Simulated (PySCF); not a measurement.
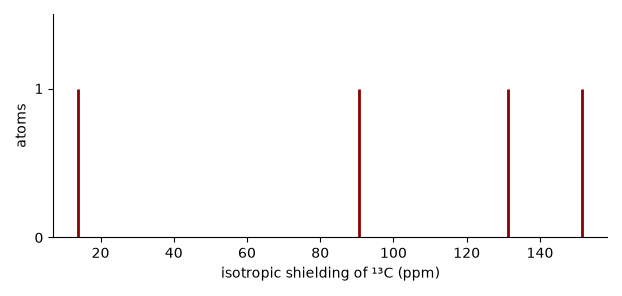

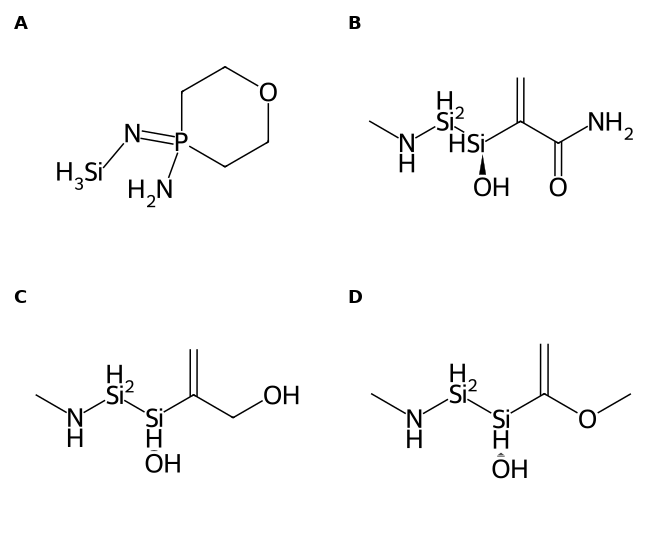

The sticks are computed shieldings of one of the molecules, for one fixed geometry (GFN2-xTB) with near-equal lines merged to their mean. Low shielding means a high chemical shift. Method: GIAO PBE0/pcSseg-1 NMR shielding, non-relativistic, gas phase (PySCF 2.14.0).

### Which molecule gives this pattern?

D, `C=C(OC)[Si@H](O)[SiH2]NC`. Its 4 C atoms give lines at 14.0, 90.5, 131.2, 151.6 ppm.

The geometry is semi-empirical. Around P, Si such bond lengths and angles can be off by a tenth of an ångström or more and by several degrees, and values that hang on the shape move with them.

Cost: 4 timed runs behind this (PBE0/pcSseg-1 NMR shielding; inputs of 22 atoms) needed 95 s to 2 min of wall time each, on one thread of Arm Neoverse N1. The hosts were shared, so the times are rough.
